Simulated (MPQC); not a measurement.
**O3 (ozone) at HF/STO-3G(d)**

Aim: the vertical electron affinity of O3 (ozone) at HF/STO-3G*, from 2 runs. 

Program for the calculation: MPQC 2.3.1.

3 further runs of the same task are left out: 2 that didn't finish, 1 set aside as unsound or not needed.

### Step 1. The structure to begin with

O3 has 3 atoms, charge 0, and is taken as a singlet. As SMILES, `O=[O+][O-]`. The coordinates come from a PBE0-D4/def2-TZVP relaxation.

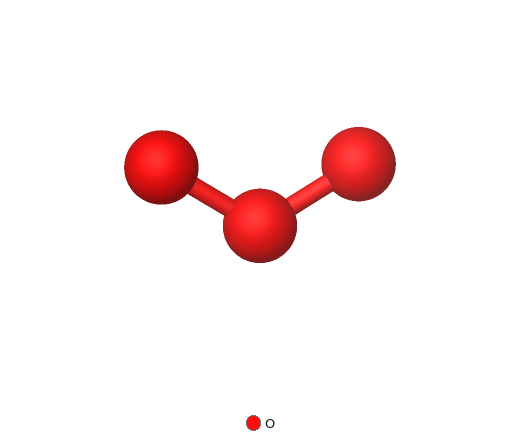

The structure, seen from a chosen angle (oxygen red).

### Step 2. A single-point energy at HF/STO-3G(d)

input.in reads:

```
% emacs should use -*- KeyVal -*- mode
molecule<Molecule>: (
    symmetry = auto
    unit = bohr
    { atoms geometry } = {
        O  [ 1.60381056  -1.01270423   0.77384285 ]
        O  [ -0.43255831  -0.60017702  -0.30122234 ]
        O  [ -1.17125225   1.61288125  -0.47262050 ]
    }
)
basis<GaussianBasisSet>: (
    name = "STO-3G*"
    molecule = $:molecule
    puream = no
)
mpqc: (
    checkpoint = no
    savestate = no
    restart = no
    do_energy = yes
    do_gradient = no
    optimize = no
    mole<CLHF>: (
        molecule = $:molecule
        basis = $:basis
        total_charge = 0
        memory = 1000000000
        print_evals = yes
        print_npa = yes
        maxiter = 60
        guess_wavefunction<CLHF>: (
            molecule = $:molecule
            total_charge = 0
            memory = 1000000000
            value_accuracy = 1e-3
            basis<GaussianBasisSet>: (
                name = "STO-3G"
                molecule = $:molecule
            )
        )
    )
)
```

Run with:

```sh
$ mpqc input.in > input.out
```

What it wrote:

```text
MPQC: Massively Parallel Quantum Chemistry
[...]
      CLSCF::init: total charge = 0
[...]
      nbasis = 15
[...]
      iter     1 energy = -220.3251650475 delta = 5.88828e-01
[...]
  LUMO is     2  B2 =   0.119451
  total scf energy = -221.2818013526
Value of the MolecularEnergy: -221.2818013526
[...]
      symmetry = c2v
[...]
```

Wall time 0.1 s (1 thread of Arm Neoverse V2, shared host).

### Step 3. The doublet anion

Edit input.in of step 2 so:

```diff
@@ -1,2 +1 @@
-% emacs should use -*- KeyVal -*- mode
 molecule<Molecule>: (
@@ -22,6 +21,7 @@
     optimize = no
-    mole<CLHF>: (
+    mole<UHF>: (
         molecule = $:molecule
         basis = $:basis
-        total_charge = 0
+        total_charge = -1
+        multiplicity = 2
         memory = 1000000000
@@ -30,5 +30,6 @@
         maxiter = 60
-        guess_wavefunction<CLHF>: (
+        guess_wavefunction<UHF>: (
             molecule = $:molecule
-            total_charge = 0
+            total_charge = -1
+            multiplicity = 2
             memory = 1000000000
```

Run with:

```sh
$ mpqc input.in > input.out
```

What it wrote:

```text
MPQC: Massively Parallel Quantum Chemistry
[...]
      USCF::init: total charge = -1
[...]
      iter     1 energy = -220.2589928585 delta = 6.03796e-01
[...]
  <S^2>      = 0.752836
  total scf energy = -221.1672325283
Value of the MolecularEnergy: -221.1672325283
[...]
      symmetry = c2v
[...]
      nbasis = 15
[...]
    nalpha = 13
    nbeta = 12
[...]
```

It took 0.1 s on 1 thread of Arm Neoverse V2, shared host.

### Step 4. Summary of results

Level: HF/STO-3G*.

```
                                         quantity          value
                         singlet O3: total energy  -221.28180 Eh
                          singlet O3: HOMO energy       -8.97 eV
                          singlet O3: LUMO energy        3.25 eV
                        singlet O3: HOMO–LUMO gap       12.22 eV
                      doublet anion: total energy  -221.16723 Eh
                              doublet anion: ⟨S²⟩          0.753
vertical electron affinity (to the doublet anion)      -3.118 eV
```

What this shows: The anion lies 3.12 eV (301 kJ/mol) above the neutral: the electron isn't bound at this level, and such a value depends on the basis. Without diffuse functions anions come out too high. Hartree–Fock misses the correlation that binds many anions. In a minimal basis such a difference can be off by several eV, whatever the method.
